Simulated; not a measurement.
**Single-point calculation, with input and output: SiC**

The run: single-point calculation of SiC (slab, 2 atoms in the cell). Method and program: DFT, PBEsol, dispersion d3bjatm, plane waves, PAW, no spin polarisation.

Figures and captions count atoms from 1; the log counts them from 0 in places.

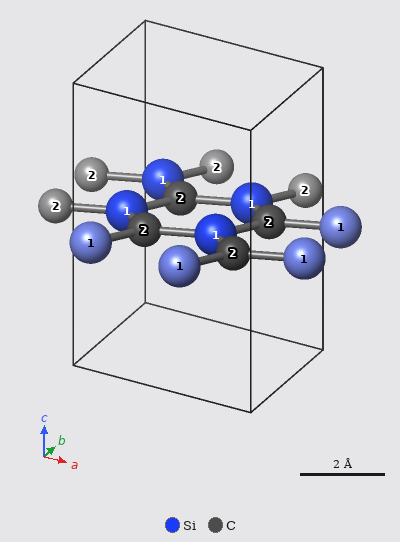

*The structure (ball-and-stick view of the 2 × 2 repeat of the cell, with the vacuum cut short, seen slightly off an axis; neighbours outside the cell are drawn fainter; atoms are numbered from 1 in the order of the input). An atom can appear more than once, as a periodic image.*

**Input file**
```yaml
crystal:
  lattice:
    - [3.0853434158, -2.925e-07, 0.0]
    - [-1.5426714546, 2.6719859238, 0.0]
    - [0.0, 0.0, 23.8]
  atoms:
    - { symbol: Si, position: [0.3333333333, 0.6666666667, 0.3781512605] }
    - { symbol: C, position: [0.6666666667, 0.3333333333, 0.3781512605] }
  periodic: [true, true, false]
basis:
  ecutwfc: 420
  ecutrho_ratio: 8
kpoints:
  mp_grid: { grid: [12, 12, 1] }
hamiltonian:
  xc: pbesol
  dispersion: d3bjatm
scf:
  occupations: { method: gaussian, width: 0.02 }
output:
  forces: true
  eigenvalues: true
  stress: true
```

Machine: 4 threads of Intel Xeon (Sapphire Rapids), 32 GiB of memory available, shared host.

Launched with:
```bash
dft run input.yaml --threads 4 --pin off --max-ram 11264MiB --backend cpu --events-out ev --progress --plain --runs-dir out
```

**What the program printed**
```
Engine: dft, x86_64-unknown-linux-gnu
Pseudopotentials: kind: paw
Pseudopotential: Si, paw, valence charge 4, recommended cutoff 420 eV (normal), Si.paw
Pseudopotential: C, paw, valence charge 4, recommended cutoff 420 eV (normal), C.paw
Functional definition: PBEsol
  exchange = pbesol_x
  correlation = pbesol_c
Crystal: 2 atoms, lattice volume = 196.207 Å³
Basis set: ecut = 420 eV, 3823 PW (Γ), exchange–correlation on 60×60×450 points (8 copies of the dense FFT grid, shifted against one another)
Bands: 8, of which v1, the nominal top of the filled ones, is band 4 counted from 1 (3 counted from 0)
Symmetry: 12 space group operations
Space group: P-6m2 (ITA 187), of the structure as read, at distance tolerance 5.8e-5 Å
k-points: 19 of 144 (time reversal used)
Non-local potential: Si, projectors of the file, l = 0: 2, l = 1: 2, l = 2: 2
Non-local potential: C, projectors of the file, l = 0: 2, l = 1: 2, l = 2: 1
PAW form: soft (Blöchl's): semilocal exchange-correlation on the pseudo side does not see the compensation charge
PAW frozen core: Si, regenerated for the run's functional, and the local potential with it (the file was generated under x = pbe(κ = 0.804, μ = 0.2195149727645171), c = pbe(β = 0.06672455060314922))
PAW frozen core: C, regenerated for the run's functional, and the local potential with it (the file was generated under x = pbe(κ = 0.804, μ = 0.2195149727645171), c = pbe(β = 0.06672455060314922))
PAW one-centre angular grid: Si, 110 points (default); XC on 64 Gauss nodes
PAW one-centre angular grid: C, 110 points (default); XC on 64 Gauss nodes
Initial density: superposition of atomic densities (neutral atoms: chi_scale 0, normalization atom), corrected by the library's trained network
Initial wavefunctions: pseudopotential atomic-orbital guess
Functional: x = pbesol(κ = 0.804, μ = 0.12345679012345678), c = pbesol(β = 0.046)
SCF iter   1: F=—  HF=-867.658152 eV  |F-HF|=—  |Δ(HF+E_count)|=         —  Δρ=2.34e-3  dr2=1.22e-2  ethr=1.77e-3  ⟨swp⟩=10.4  Hψ=1946  notcnv=0
preconditioner: auto → none  [insulator: Δε(μ)=2.464 eV  Ē_g=11.383 eV  σ=0.020 eV  W_gap=1.00  n_scr=12 (ndim 8)  ℏωp=7.5 eV  f_vac=0.790  D(μ)=0.00/eV (n_scr^D=0)  ε∞_Penn≈1.4]
SCF iter   2: F=—  HF=-867.657215 eV  |F-HF|=—  |Δ(HF+E_count)|=   9.38e-4  Δρ=9.60e-4  dr2=2.38e-3  ethr=1.53e-4  ⟨swp⟩=3.7  Hψ=534  notcnv=0
SCF iter   3: F=—  HF=-867.656959 eV  |F-HF|=—  |Δ(HF+E_count)|=   2.55e-4  Δρ=3.76e-4  dr2=2.54e-4  ethr=2.97e-5  ⟨swp⟩=3.6  Hψ=344  notcnv=0
SCF iter   4: F=—  HF=-867.657224 eV  |F-HF|=—  |Δ(HF+E_count)|=   2.64e-4  Δρ=7.53e-5  dr2=6.27e-6  ethr=3.18e-6  ⟨swp⟩=4.0  Hψ=374  notcnv=0
SCF iter   5: F=—  HF=-867.657246 eV  |F-HF|=—  |Δ(HF+E_count)|=   2.28e-5  Δρ=1.24e-5  dr2=1.85e-7  ethr=7.83e-8  ⟨swp⟩=3.2  Hψ=339  notcnv=0
SCF iter   6: F=-867.657247 eV  HF=-867.657247 eV  |F-HF|=6.13e-9  |Δ(HF+E_count)|=   9.70e-7  Δρ=1.49e-6  dr2=2.83e-9  ethr=1.25e-9  ⟨swp⟩=13.4  Hψ=1202  notcnv=0
SCF 1 converged in 6 iterations: F = -867.657247 eV  dr2 = 2.83e-9
  greatest PAW one-centre occupation: 0.651 electrons in one spin orbital (limit 2), on the C atom at site 1 (counted from 0), in its partial waves of l = 0
```

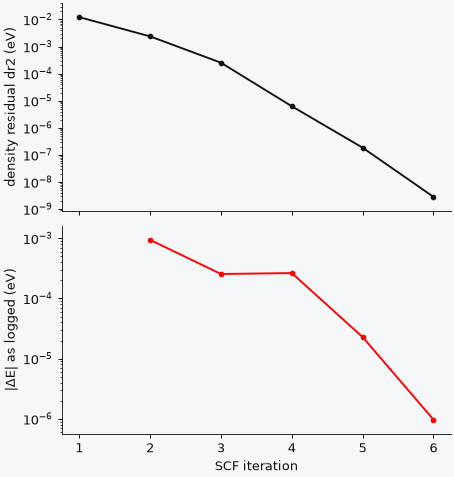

*Convergence of the self-consistent field: density residual dr2 and size of the energy change against the SCF iteration.*

The residual falls at every step.

```
SCF converged after 6 iterations
Free energy (F): -867.657247 eV
Harris-Foulkes:  -867.657247 eV  (|F-HF|=6.13e-9)
Internal energy: -867.657247 eV  (E = F + TS)
E sigma→0 (E₀):  -867.657247 eV
Fermi energy:    -3.843389 eV
--- Per-component energies (eV) ---
  E_band       = -85.730136
  E_kinetic    = 131.523975
  E_local      = -3875.300529  (includes V_loc(G=0)·N_el)
  E_nonlocal   = 52.999943
  E_hartree    = 1860.271215
  E_xc         = -102.492590
  E_vxc        = -106.220051  (∫ρ·V_xc dr)
  E_paw        = -594.341757  (= ΣΔE_a)
  E_vpaw       = -9.275429  (= ΣTr[D̂ρ^β])
  E_aug_tail   = 0.000001  (compensation charges beyond the density's cutoff)
  E_ewald      = 1659.793709
  E_disp       = -0.163875  (pairwise vdW)
  E_core_change = 0.052661  (= ΣΔE_core)
  E_smearing   = -0.000000  (= −TS)
  E_closure    = 0.000000  (closes the sum)
  Σ components = -867.657247   (vs F -867.657247, Δ=0.00e0)
--- Forces (eV/Å), atoms counted from 1 ---
  atom   1  Si    -0.00000000    -0.00000000     0.00000000
  atom   2  C      0.00000000     0.00000000     0.00000000
  max |Σ_I F_I| component: 2.22e-16 eV/Å
--- 2D stress c σ (N/m, compression-positive) ---
       -0.294941      -0.000000       0.000000
       -0.000000      -0.294941       0.000000
        0.000000       0.000000       0.000000
  P = ½ c Tr σ = -0.2949 N/m
--- Band table (eV; the first three rows and the last of 19) ---
  k-point 0: bands = ["-18.8132", "-8.9223", "-6.4065", "-6.4065", "-1.9652 (-1.9652°)", "-0.2660 (-0.2785°)", "0.2501", "0.7687"]
  k-point 1: bands = ["-18.6977", "-8.8013", "-6.9078", "-6.5443", "-1.7766 (-1.7766°)", "-0.1343 (-0.1457°)", "0.4076", "0.8999"]
  k-point 2: bands = ["-18.3549", "-8.4425", "-8.1138", "-6.8851", "-1.3407 (-1.3407°)", "0.2327 (0.2253°)", "0.7465", "1.2538"]
  k-point 18: bands = ["-15.2022", "-12.3636", "-10.8258", "-5.1087", "-2.5349", "1.7353", "2.1798", "3.6752"]
  ° read free of the cell's end (the report's vacuum.weakly_bound_levels)
```

**Key numbers**

```json
{"quantity": "outcome", "value": "converged"}
{"quantity": "electrons treated", "value": "8"}
{"quantity": "free energy", "value": "−867.6572 eV"}
{"quantity": "Fermi energy", "value": "−3.843 eV"}
{"quantity": "gap on the k-point mesh", "value": "2.53 eV"}
{"quantity": "largest force (length of the vector)", "value": "under 0.001 eV/Å"}
{"quantity": "wall time", "value": "1.3 s (CPU time 4.1 s)"}
{"quantity": "peak memory", "value": "0.6 GiB"}
```

**Notes**

Settings chosen away from the usual ones: hamiltonian.dispersion set to d3bjatm; basis.ecutrho_ratio set to 8.
